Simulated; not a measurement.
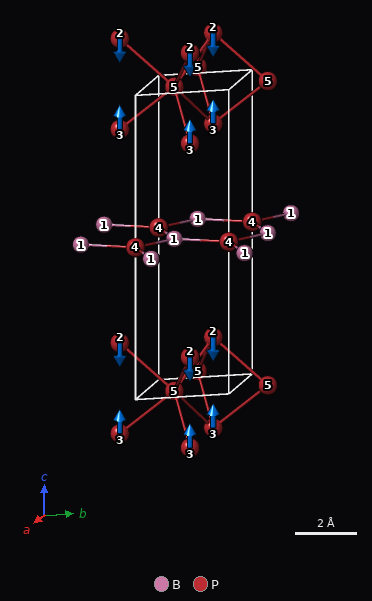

A relaxation of solid BP4 (a generated structure, set up in P-6m2). The starting structure is drawn; blue arrows show the displacements (the part carried along by the change of the cell is left out), magnified 10 times.

The picture is a ball-and-stick view of the cell of the calculation, seen slightly off an axis.

All numbers below come from DFT PBE, scalar-relativistic, plane waves, PAW.

Input file:
```yaml
crystal:
  lattice:
    - [3.1953242467, 0.0, 0.0]
    - [-1.5976621233, 2.767231971, 0.0]
    - [0.0, 0.0, 10.2195327563]
  atoms:
    - { symbol: B, position: [0.6666666667, 0.3333333333, 0.5] }
    - { symbol: P, position: [0.3333333333, 0.6666666667, 0.1489947491] }
    - { symbol: P, position: [0.3333333333, 0.6666666667, 0.8510052509] }
    - { symbol: P, position: [0.0, 0.0, 0.5] }
    - { symbol: P, position: [0.6666666667, 0.3333333333, 0.0] }
basis:
  ecutwfc: 420
kpoints:
  mp_grid: { grid: [12, 12, 4] }
hamiltonian:
  xc: pbe
scf:
  occupations: { method: gaussian, width: 0.1 }
output:
  forces: true
  stress: true
  eigenvalues: true
relax:
  adjacent_minimum: "off"
  f_tol: 0.01
  max_steps: 80
  cell: { stress_tol: 0.05 }
```

Command:
```bash
dft run input.yaml --threads 1 --pin off --max-ram 2560MiB --backend cpu --events-out ev --progress --plain --runs-dir out
```

> Atoms of which element are displaced furthest, and by how much?

Phosphorus: up to 0.085 Å, against 0.000 Å for boron.

> What did the optimiser do to the structure, and how much energy did it gain?

The largest moves relative to the cell, 0.085 Å, are those of P2 and P3. P2 goes along −c. B stays in place. The drawn cell changes as follows: a = b 3.195 → 3.172 Å (−0.7 %), c 10.220 → 11.032 Å (+8.0 %); the volume changes by +6.4 %. Some distances before and after: B1–P4 1.845 → 1.831 Å, P2–P5 2.392 → 2.405 Å. The space group stays P-6m2 (No. 187). Over 7 accepted moves (9 points after the start) the energy falls by 28.3 meV per cell of the calculation. The largest force component goes from 0.37 to 0.0012 eV/Å. The pressure goes from −0.18 to 0.00 GPa. The SCF was repeated twice at an unchanged geometry on a basis and grid sized afresh for the cell, which shifted the energy by 1.9 meV per cell of the calculation at most. Cost: 88 s on 1 thread of Arm Neoverse V2, on a shared host, peak memory 0.36 GiB.

Limits of the set-up: without a dispersion correction the spacing of layers or molecules that only dispersion holds together is unreliable.
